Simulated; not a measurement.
## Single-point calculation, with input and output: CH3B

CH3B, computed with CCSD(T)/def2-TZVP, RHF.

The geometry was optimised with B3LYP/def2-SVP.

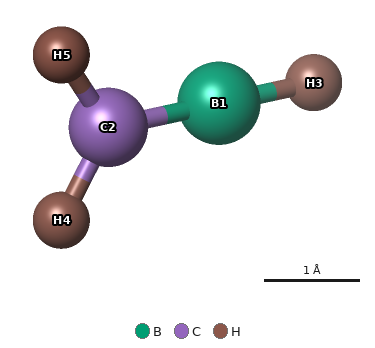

Figure 1. The structure as given in the input (ball-and-stick view, seen at a tilt; atoms are numbered from 1 in the order of the input). Bond lengths as drawn: B–C 1.38 Å, B–H 1.19 Å and C–H 1.10 Å.

### The input
```yaml
crystal:
  periodic: [false, false, false]
  atoms:
    - symbol: B
      position_ang: [-1.236460, 0.885528, -0.923511]
    - symbol: C
      position_ang: [0.078987, 0.650338, -0.564642]
    - symbol: H
      position_ang: [-2.363245, 1.086979, -1.230880]
    - symbol: H
      position_ang: [0.719642, -0.054576, -1.106658]
    - symbol: H
      position_ang: [0.556976, 1.155331, 0.282491]
basis:
  gaussian: {orbitals: def2-TZVP}
correlation: {method: ccsd_t, frozen_orbitals: {B: 1, C: 1, H: 0}}
scf: {omitted_lower_state_checks: [cluster_reference, increment]}
```

Launched with:
```bash
dft run input.yaml --threads 1 --pin off --max-ram 3480MiB --events-out events.jsonl --progress --plain --runs-dir runs
```

### The program's output
```
Functional definition: HF
  name "HF"
  exchange = exact_x
  correlation = 0
these checks for a lower state are left out or cut short: cluster_reference, increment
542 factors; integrals over basis functions are off by at most 8.6e-4 eV
mean field evaluation 1: about -1745.5132 eV, gradient 3.1e1 eV
mean field evaluation 2: about -1745.5142 eV, gradient 3.1e1 eV
mean field evaluation 4: about -1748.1950 eV, gradient 2.6e0 eV
mean field evaluation 8: about -1748.2511 eV, gradient 9.0e-2 eV
mean field -1748.25113397 eV, -64.2470441662 hartree, gradient 2.0e-6 eV, S^2 0.000000; 0 other end points of the search recorded, 0 dependent functions left out
2 core orbitals not correlated: weight in the atoms' cores, before any rotation towards them, 1.000 or more for the frozen orbitals, at most 0.000 for the correlated occupied ones
reference -1748.25113397 eV, -64.2470441662 hartree; 5, 5 occupied and 73, 73 virtual orbitals, 542 factors
second order -6.85169032 eV of doubles, -0.00000000 eV of singles
cycle   1  -7.27666500 eV  change   -4.2e-1 eV  update   6.6e-2
cycle   2  -7.50647308 eV  change   -2.3e-1 eV  update   2.2e-2
cycle   3  -7.54937692 eV  change   -4.3e-2 eV  update   1.0e-2
cycle   4  -7.54649410 eV  change    2.9e-3 eV  update   2.6e-3
cycle   5  -7.54636782 eV  change    1.3e-4 eV  update   8.6e-4
cycle   6  -7.54621637 eV  change    1.5e-4 eV  update   2.0e-4
cycle   7  -7.54621084 eV  change    5.5e-6 eV  update   5.6e-5
cycle   8  -7.54622055 eV  change   -9.7e-6 eV  update   2.0e-5
cycle   9  -7.54621148 eV  change    9.1e-6 eV  update   5.9e-6
perturbative correction -0.31524002 eV, -0.0115848569 hartree
Total energy: -1756.11258546 eV, -64.5359471799 hartree
Checks for a lower state left out: cluster_reference, increment
```

### Key numbers

- outcome: converged
- total energy: −64.535947 hartree
- SCF energy: −64.247044 hartree
- MP2 energy: −64.498839 hartree
- CCSD energy: −64.524362 hartree
- correlation energy: −0.288903 hartree
- (T) correction: −0.011585 hartree
- basis functions: 80
- T1 diagnostic: 0.014
- SCF solution under orbital rotations: stable
- hardware: 1 thread of Arm Neoverse V2, 24 GiB of memory available, shared host
- wall time: 1.1 s
- peak memory: 0.18 GiB
